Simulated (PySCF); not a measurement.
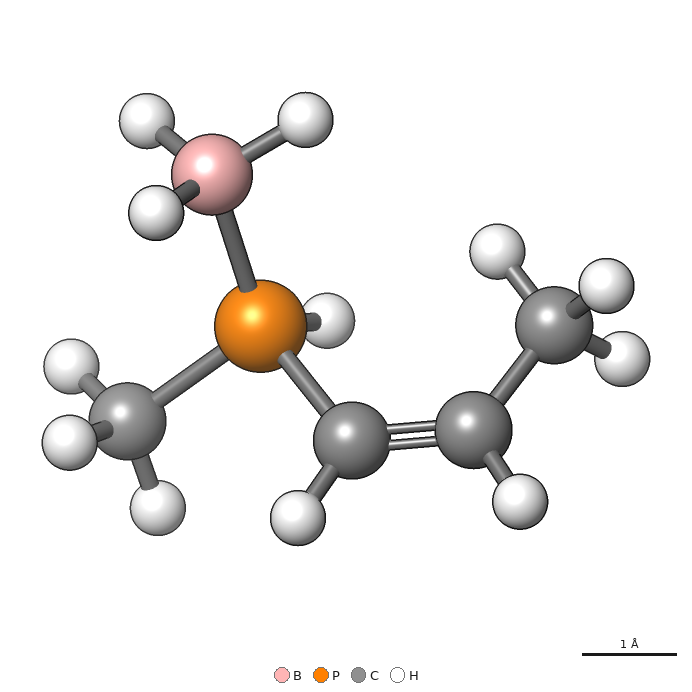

Ball-and-stick drawing of a structure. Multiple sticks mark multiple bonds (one Kekulé form).

The computed structure is the end point of a GFN2-xTB optimisation. No frequency run is at hand to confirm it as a minimum.

**Give the formula.**

C4H12BP, 18 atoms: 4 carbon, 12 hydrogen, 1 boron and 1 phosphorus.

**How many bonds of each kind are drawn?**

8 C–H, 3 B–H, 2 C–P, 2 C–C, 1 B–P, 1 P–H.

**Name some functional groups or characteristic bonds that it holds.**

Among them: alkene, B–H bond.

**Give the symmetry (Schoenflies symbol).**

C1.

The parts below concern this one geometry. Atoms keep their numbers from picture to picture.

Shape

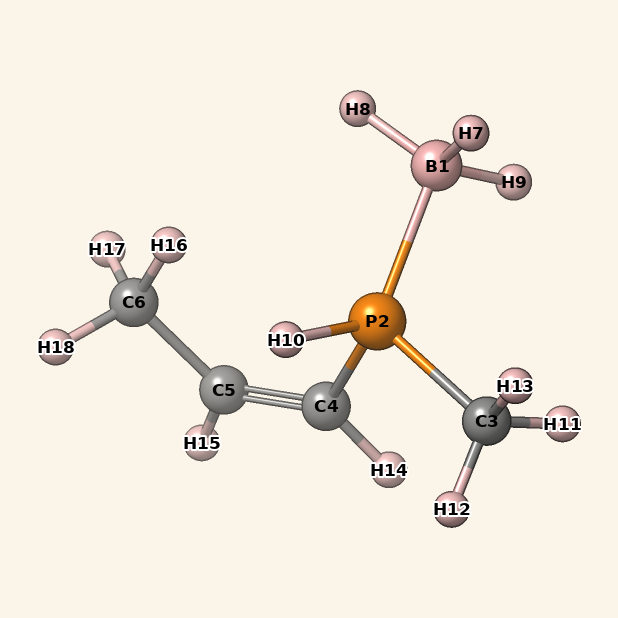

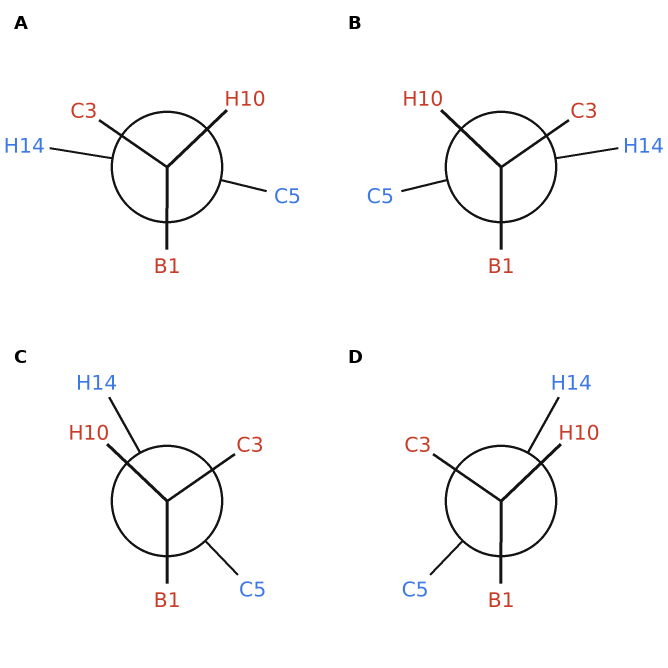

Atoms fade into the background with distance from the viewer. Bonds that would overlap in a projection are set slightly apart. No frequency run is at hand to confirm it as a minimum.

**Which Newman projection shows the view along P2–C4, with P2 in front?**

A. The torsion angle C3–P2–C4–C5 is 159°, antiperiplanar (anti).

Dipole moment

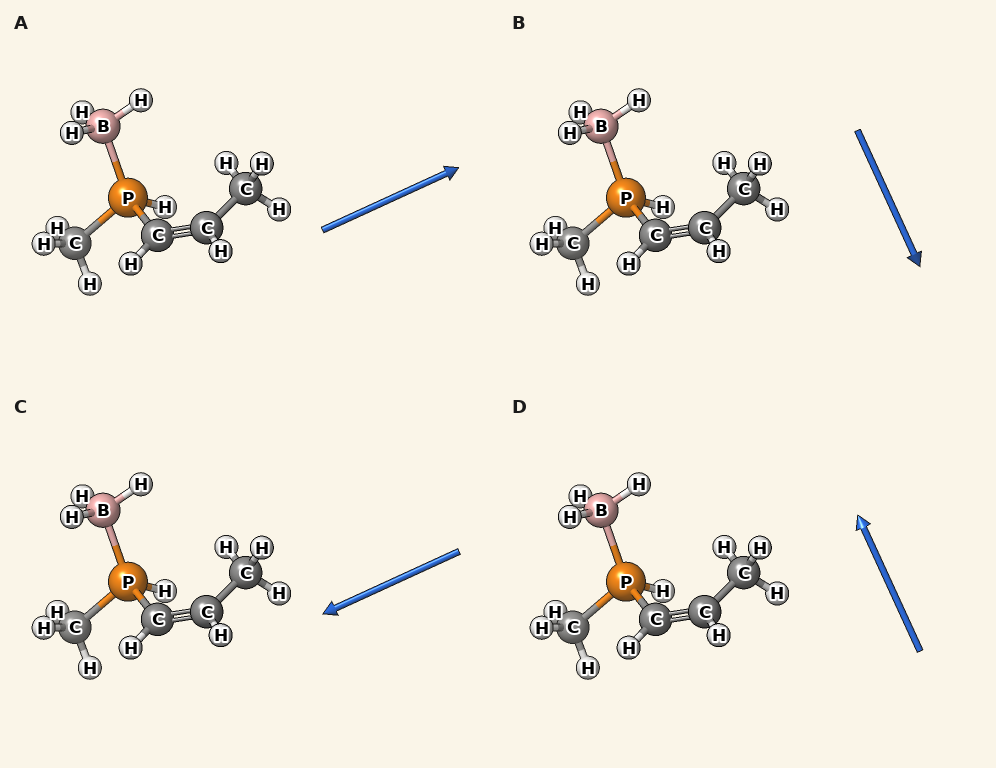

The same molecule four times, each with an arrow. No frequency run is at hand to confirm it as a minimum. Properties computed with B3LYP/pcJ-1, gas phase (PySCF 2.14.0).

**Which arrow points along the dipole moment, from the negative to the positive end?**

B. The dipole moment is 4.83 D.

Quadrupole coupling

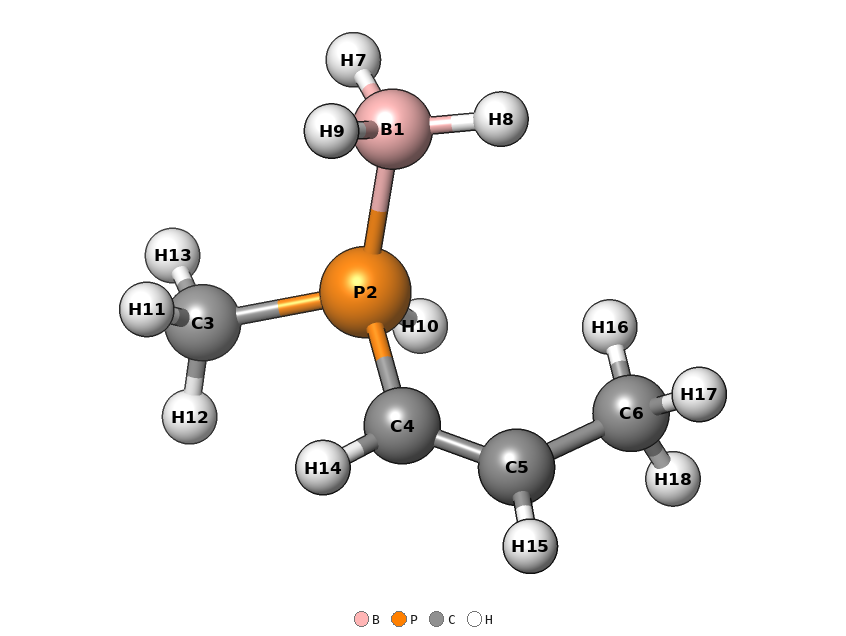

No frequency run is at hand to confirm it as a minimum. Electric field gradients from the ground-state density, B3LYP/pcJ-1 (PySCF 2.14.0), non-relativistic apart from any core potentials.

Give the largest field-gradient component, the quadrupole coupling constant and the asymmetry for 11B at B1 (Q = 40.59 mb), 2H at H7 (Q = 2.86 mb), 2H at H8 (Q = 2.86 mb).

```
atom  V_zz (a.u.)  e²qQ/h (MHz)     η
  B1        0.198          1.89  0.06
  H7        0.222         0.149  0.07
  H8        0.225         0.151  0.07
```

Spin–spin coupling

No frequency run is at hand to confirm it as a minimum. Method: B3LYP/pcJ-1 indirect spin-spin coupling, non-relativistic, gas phase (PySCF 2.14.0). Isotopes: 11B, 13C, 1H, 31P.

Give the spin–spin coupling constants of these pairs, with the number of bonds between them: B1/H7, B1/H10, P2/H12, P2/H14, B1/H12, P2/H15.

```csv
pair,bonds apart,J (Hz)
"B1, H7",1,108.9
"B1, H10",2,1.8
"P2, H12",2,−12.7
"P2, H14",2,20.3
"B1, H12",3,2.5
"P2, H15",3,29.4
```

The geometry is semi-empirical. Around B, P such bond lengths and angles can be off by a tenth of an ångström or more and by several degrees, and values that hang on the shape move with them.

The B3LYP/pcJ-1 indirect spin-spin coupling run behind this (18 atoms in its input) took 85 s on one thread of Intel Xeon 6975P-C, with a peak memory of 1.1 GiB. The host was shared with other jobs, which can slow a run.
